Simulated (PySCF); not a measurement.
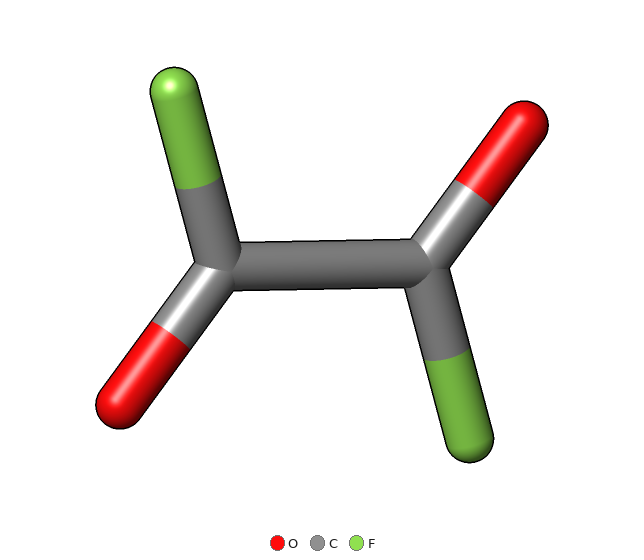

The geometry was computed by an optimisation with PBE0-D3(BJ)/def2-SVP. No frequency run is at hand to confirm it as a minimum. Program: PySCF 2.14.0.

Compare HOMO–LUMO gap (eV), HOMO energy (eV) at these levels: BHandHLYP/aug-pcX-1 (pcseg-1 on H); CAM-B3LYP/def2-SVPD; CAM-B3LYP/def2-SVPD in benzene (IEF-PCM); CAM-B3LYP/def2-SVPD in chloroform (IEF-PCM); PBE0/pcSseg-1 in benzene (IEF-PCM); PBE0/pcSseg-1 in chloroform (IEF-PCM).

```
                                      level  HOMO–LUMO gap (eV)  HOMO energy (eV)
         BHandHLYP/aug-pcX-1 (pcseg-1 on H)                9.27            −11.53
                        CAM-B3LYP/def2-SVPD                9.10            −11.36
   CAM-B3LYP/def2-SVPD in benzene (IEF-PCM)                9.16            −11.29
CAM-B3LYP/def2-SVPD in chloroform (IEF-PCM)                9.19            −11.25
         PBE0/pcSseg-1 in benzene (IEF-PCM)                6.51             −9.64
      PBE0/pcSseg-1 in chloroform (IEF-PCM)                6.55             −9.60
```

Cost: 6 timed runs behind this (inputs of 6 atoms) needed 4.1 to 13 s of wall time each (median 8.8 s), on one thread (processor not recorded). Of these: PBE0/pcSseg-1 NMR shielding (2 runs), 4.1 to 5 s each; TDDFT CAM-B3LYP/def2-SVPD (3 runs), 8.7 to 13 s each. This isn't a like-for-like benchmark.
